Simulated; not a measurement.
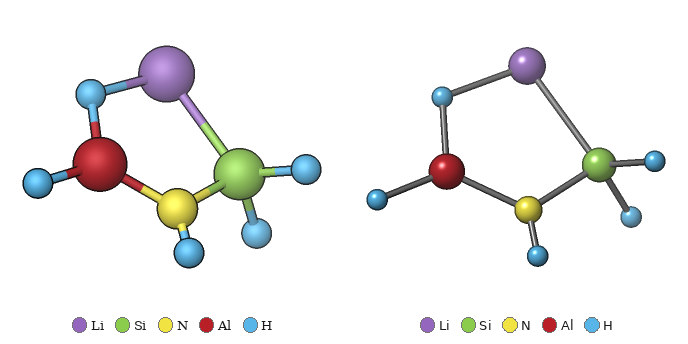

The same structure drawn twice, from different directions.

> Which formula does it have?

AlH₅LiNSi, 9 atoms: 1 aluminium, 5 hydrogen, 1 lithium, 1 nitrogen and 1 silicon.

> How many atoms are distinct by symmetry?

8: 1 Li, 1 Si, 1 N, 1 Al, 2 H, 1 H, 1 H, 1 H.

> Give the symmetry (Schoenflies symbol).

Cs.

> How many bonds of each kind are drawn?

2 Al–H, 2 Si–H, 1 Li–Si, 1 Li–H, 1 N–Si, 1 Al–N, 1 N–H. Sticks follow a distance rule.

The parts below concern this one geometry. Atoms keep their numbers from picture to picture. Computed geometry: PBE0-D4/def2-TZVP optimisation. No frequency run is at hand to confirm it as a minimum.

## Shape

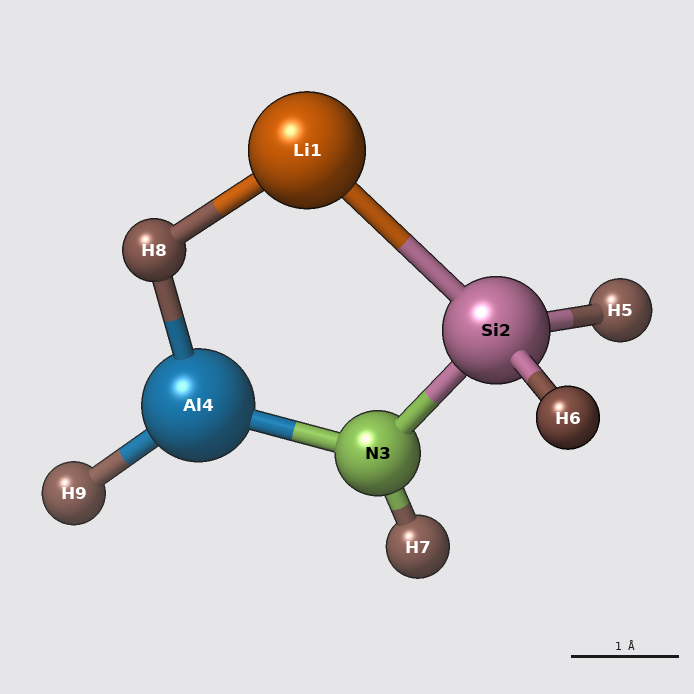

The atoms are numbered. No frequency run is at hand to confirm it as a minimum.

> Describe the coordination of atom 1.

Li1 has 2 neighbours (Si2 at 2.48, H8 at 1.89 Å); the arrangement is bent.

> Describe the coordination of atom 4.

Al4 has 3 neighbours (N3 at 1.75, H8 at 1.63, H9 at 1.58 Å); the arrangement is trigonal planar.

> What is the geometry at N3?

N3 has 3 neighbours (Si2 at 1.80, Al4 at 1.75, H7 at 1.01 Å); the arrangement is trigonal planar.

> What is the dihedral angle Li1–Si2–N3–Al4?

0° in size, that is syn (eclipsed).

## Charges

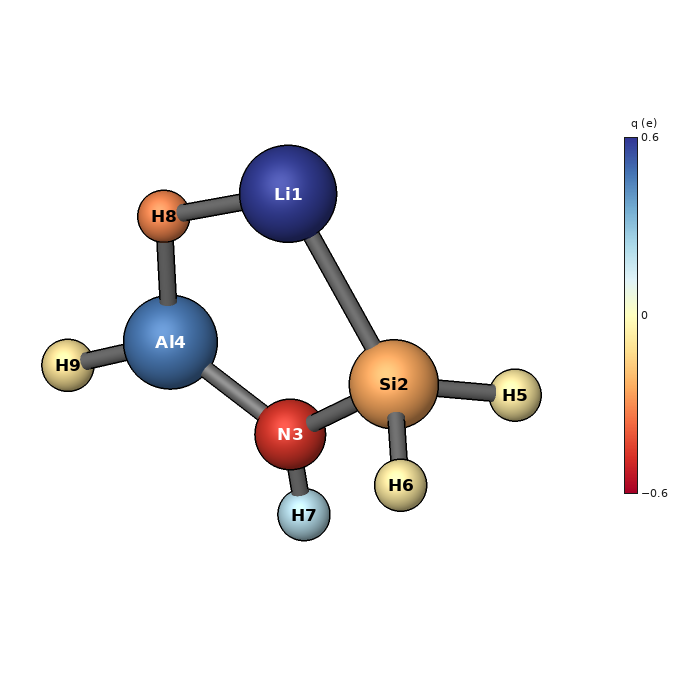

Atoms are coloured by their Mulliken charges. No frequency run is at hand to confirm it as a minimum. Method: RKS PBE0-D4/def2-TZVP.

List the Mulliken charges.

```tsv
atom	value (e)
Li1	0.58
Si2	−0.25
N3	−0.47
Al4	0.47
H5	−0.07
H6	−0.07
H7	0.21
H8	−0.31
H9	−0.10
```

## Dipole moment

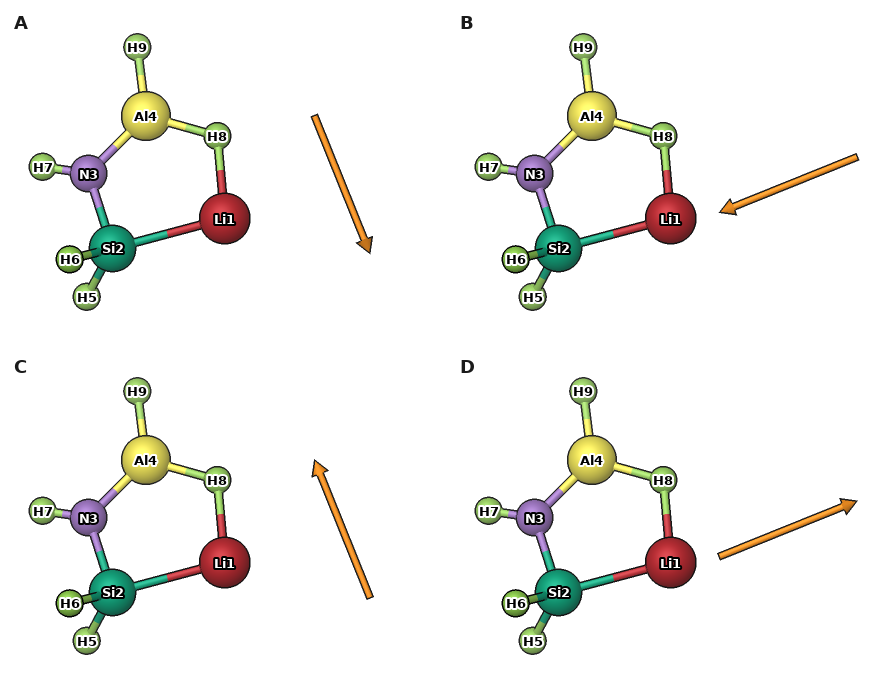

The same molecule four times, each with an arrow. No frequency run is at hand to confirm it as a minimum. Method: RKS PBE0-D4/def2-TZVP.

> Which arrow points along the dipole moment, from the negative to the positive end?

D. The dipole moment is 5.04 D; it points from the side of H5, H6 to the side of H8 (the outermost atoms at the two ends).

## Electronic properties

No frequency run is at hand to confirm it as a minimum. Properties computed with RKS PBE0-D4/def2-TZVPP.

Computed properties:

- HOMO energy (Kohn–Sham orbital): −5.20 eV
- LUMO energy (Kohn–Sham orbital): −1.19 eV
- HOMO–LUMO gap: 4.01 eV
- dispersion correction: −15.9 kJ/mol

Mulliken values depend strongly on the basis set and can even reverse the polarity of a bond.

Wall time of the runs with 9 atoms in the input: PBE0-D4/def2-TZVPP, 3.5 s; PBE0-D4/def2-TZVP relaxation, 32 s. They ran on 2 threads of Arm Neoverse V1. Launch command: `dft run in.yaml --threads 2 --pin off --events-out ev --progress --plain --max-ram 4352MiB`. Each time covers all that its run computed. The hosts were shared, so the times are rough. The program was a development build.
